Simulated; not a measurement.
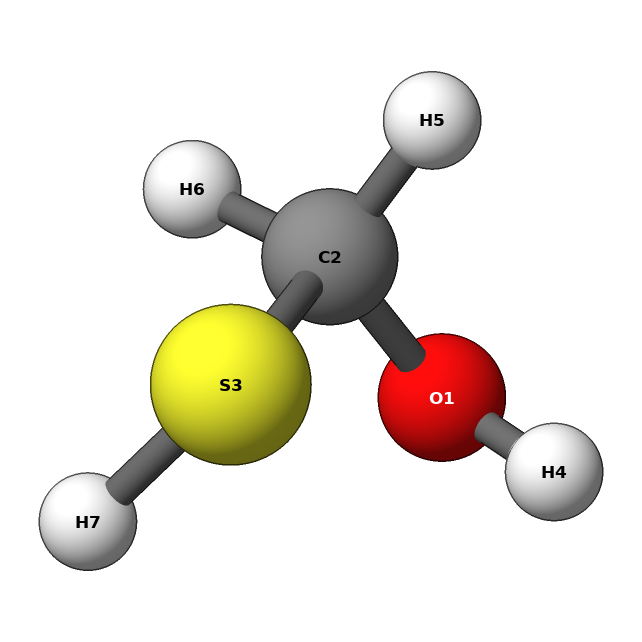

The questions are on Mulliken charges. The geometry was computed by an optimisation with PBE0-D4/def2-TZVP. No frequency run is at hand to confirm it as a minimum. Method: RKS PBE0-D4/def2-TZVP.

Which atom carries the highest charge (most positive or least negative)?

Answer. H4 (0.31 e).

And the lowest?

Answer. O1 (−0.42 e).

Give the Mulliken charges atom by atom.

| atom | value (e) |
| --- | --- |
| O1 | −0.42 |
| C2 | −0.06 |
| S3 | −0.24 |
| H4 | 0.31 |
| H5 | 0.12 |
| H6 | 0.14 |
| H7 | 0.15 |

Mulliken values depend strongly on the basis set and can even reverse the polarity of a bond.

Timing: the PBE0-D4/def2-TZVP relaxation behind this (7 atoms in its input) took 14 s of wall time on 2 threads of Arm Neoverse V1. The host was shared, so the time is rough. The program was a development build.
